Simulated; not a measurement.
# Diamond(111) ending in NH₂: the two faces of one slab

A diamond(111) slab of 6 atomic planes whose upper face ends in NH₂ on 25 % of the surface atoms and hydrogen on the rest, and whose lower face ends in hydrogen (a = 2.522 Å in the plane for the 1 × 1 cell; the run's own cell, to which the k-points belong, is 2 × 2). Each panel weighs the states by their share in the outer region on that side and the vacuum beyond, unfolded onto the zone of the 1 × 1 surface cell. Calculated with the PBE functional (a plane-wave cutoff of 420 eV and 6 × 6 × 1 k-points). Zero is the highest filled state on the path.

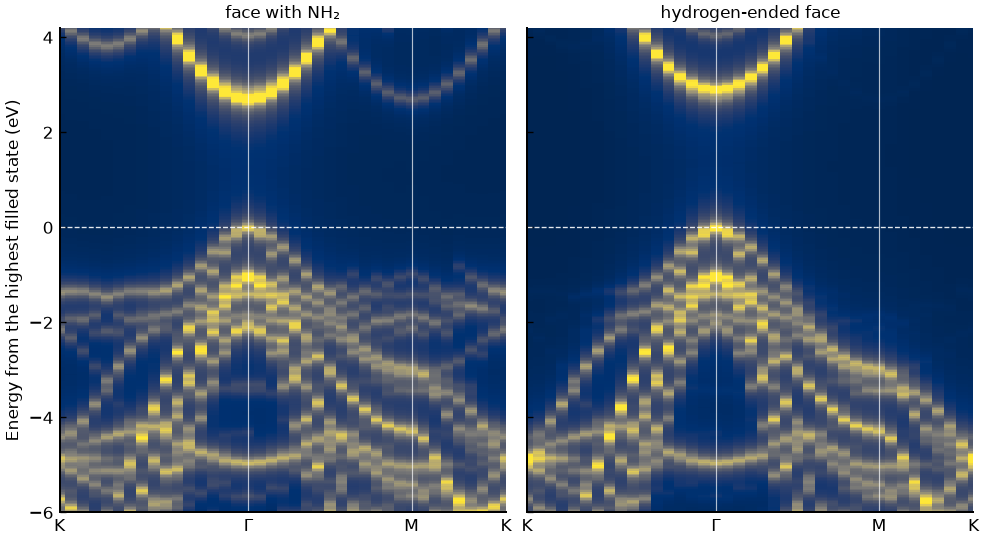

Some levels keep to one side. These, for example, have over 60 % of the weight in the outer layers of one face and under 10 % in those of the other:

```
            held by  point  energy (eV)  share there (%)  share at the other face (%)
      face with NH₂      K        −1.36               92                            1
hydrogen-ended face      Γ         2.90               75                            9
hydrogen-ended face      K        −4.82               69                            9
```

The region with NH₂ holds two atomic planes of diamond and that of the other face three, so diamond's own bands carry less weight in the former. For comparison, half of the levels shown have more than 22 % of their weight in the outer layers with NH₂ and more than 33 % in those of the other face. In so thin a slab bulk bands appear as separate lines too, which reach both faces. Empty levels, the lowest ones included, can lie mostly in the vacuum beyond the atoms, which counts to the nearer face. For this picture levels are drawn 160 meV wide (full width at half height); bright means much weight. Each panel has its own colour scale. Spin–orbit coupling is left out.

The run (SCF, states at listed k-points and DOS, PBE, H9C24N, 34 atoms, k-mesh 6×6×1, cutoff 420 eV) took 99 s on 4 threads of Arm Neoverse V2, shared host.
